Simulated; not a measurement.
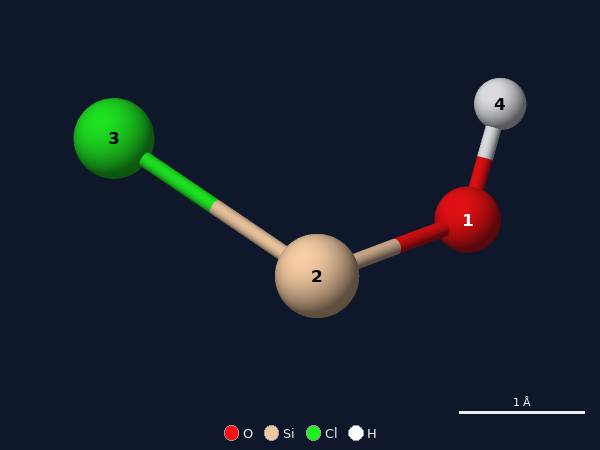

Figure made from data computed with an electronic-structure code.

Geometry: moved along internal coordinates away from the minimum.

What are the angles Si2–O1–H4, O1–Si2–Cl3?

```csv
angle,degrees
Si2–O1–H4,120.4
O1–Si2–Cl3,101.3
```

The run behind this (4 atoms in its input) took 1.1 s of wall time on 2 threads (processor not recorded). The program was a development build.
